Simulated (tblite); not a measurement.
# Run report: GeHSCl$_{3}$ (charge +1), energy and gradient calculation

The run: energy and gradient calculation of GeHSCl$_{3}$, charge +1, multiplicity 2. Method and program: GFN2-xTB, U-SCC (tblite 0.8.0).

The geometry is that of the parent species in another charge or spin state. The geometry comes from this level: PBE0-D4/def2-TZVP.

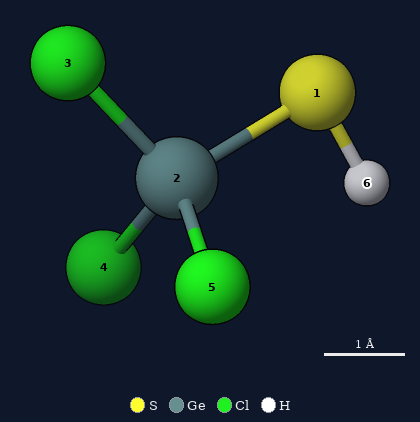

Fig. 1: The structure (ball-and-stick view, seen at a tilt; atoms are numbered from 1 in the order of the input). Sticks mark near contacts.

## Input (job.py)
```python
# GFN2-xTB energy and gradient with ASE
import json
import numpy as np
from ase import Atom, Atoms
from tblite.ase import TBLite
from ase.units import Debye

mol = Atoms([
    Atom("S", (-1.043200, 0.605800, 1.367400)),
    Atom("Ge", (0.338900, -0.255100, -0.094500)),
    Atom("Cl", (1.722600, -1.452300, 0.981900)),
    Atom("Cl", (-0.655200, -1.466800, -1.536000)),
    Atom("Cl", (1.403000, 1.236900, -1.179000)),
    Atom("H", (-1.724000, 1.267600, 0.414000)),
])
start = mol.get_positions()

mol.calc = TBLite(
    method="GFN2-xTB",
    charge=1,
    multiplicity=2,
    accuracy=0.1,
    spin_polarization=1.0,
)
print(f"E: {mol.get_potential_energy():.6f} eV")
print(f"Dipole: {np.linalg.norm(mol.get_dipole_moment()) / Debye:.4f} D")
print("Charges:", np.round(mol.get_charges(), 4))
print("Forces (eV/angstrom):")
for a, F in zip(mol, mol.get_forces()):
    print(f"{a.symbol:<2} {F[0]:11.6f} {F[1]:11.6f} {F[2]:11.6f}")
json.dump(dict(energy=mol.get_potential_energy(), forces=mol.get_forces().tolist(), dipole=mol.get_dipole_moment().tolist(), charges=mol.get_charges().tolist(),
               symbols=mol.get_chemical_symbols(), start=start.tolist(), final=mol.positions.tolist()), open("results.json", "w"))
```

Hardware: 1 thread of Intel Xeon @ 2.70GHz, 189 GiB of memory available, shared host.

Run as:
```bash
python job.py
```

## Log
```
------------------------------------------------------------
  cycle        total energy    energy error   density error
------------------------------------------------------------
      1     -18.89093806269  -1.8912343E+01   2.5875929E-01
      2     -18.77852972825   1.1240833E-01   2.4369399E-01
      3     -18.96197630931  -1.8344658E-01   1.3659197E-01
      4     -18.98398310212  -2.2006793E-02   4.7147567E-02
      5     -18.98670206007  -2.7189580E-03   2.9094979E-02
      6     -18.98302810390   3.6739562E-03   5.6799195E-02
      7     -18.98461930976  -1.5912059E-03   3.8035488E-02
      8     -18.98641571265  -1.7964029E-03   3.4850943E-02
      9     -18.98896008588  -2.5443732E-03   1.0610422E-02
     10     -18.98899441479  -3.4328906E-05   1.0232407E-02
     11     -18.98898423032   1.0184466E-05   9.3221456E-03
     12     -18.98921554264  -2.3131232E-04   1.6450681E-03
     13     -18.98921754553  -2.0028873E-06   1.0438138E-03
     14     -18.98921996947  -2.4239353E-06   9.5856946E-04
     15     -18.98921986316   1.0631111E-07   9.3170791E-04
     16     -18.98922153121  -1.6680507E-06   2.2605597E-04
     17     -18.98922158633  -5.5126769E-08   1.6554471E-04
     18     -18.98922161335  -2.7017368E-08   1.3326818E-04
     19     -18.98922164813  -3.4776487E-08   4.6308407E-05
     20     -18.98922165355  -5.4229652E-09   1.2583205E-05
     21     -18.98922165315   3.9498715E-10   1.8487835E-05
     22     -18.98922165393  -7.7848838E-10   2.7539616E-06
     23     -18.98922165395  -1.3901769E-11   1.7334711E-06
------------------------------------------------------------

 total:                                   0.045 sec
E: -516.723041 eV
Dipole: 0.7565 D
Charges: [0.2495 0.283  0.0785 0.0842 0.0834 0.2215]
Forces (eV/angstrom):
S    -0.953404    0.621651    0.792002
Ge    1.282126   -0.847825   -0.972802
Cl    0.038960   -0.039628    0.081845
Cl   -0.240351   -0.058594    0.000882
Cl   -0.009935    0.241506    0.041659
H    -0.117396    0.082890    0.056413
```

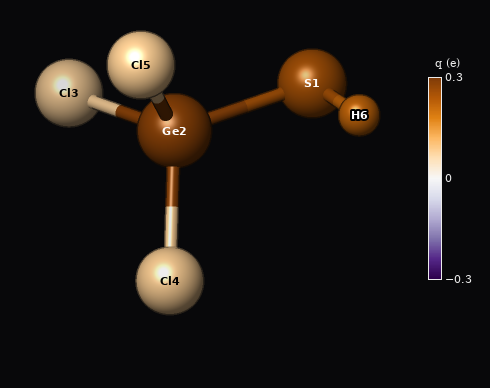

Fig. 2: Mulliken charges, as the colour of each atom (ball-and-stick view, seen at an oblique angle; atoms are numbered from 1 in the order of the input). By element: S +0.25, Ge +0.28, Cl +0.08 and H +0.22 e.

## Summary

- outcome: converged
- total energy: −18.989221 hartree
- largest force: 1.819 eV/Å
- peak memory: 0.067 GiB

Cost: the tblite run behind this (6 atoms in its input) took 0.37 s of wall time on one thread of Intel Xeon at 2.7 GHz. The machine was shared, so the time is rough.
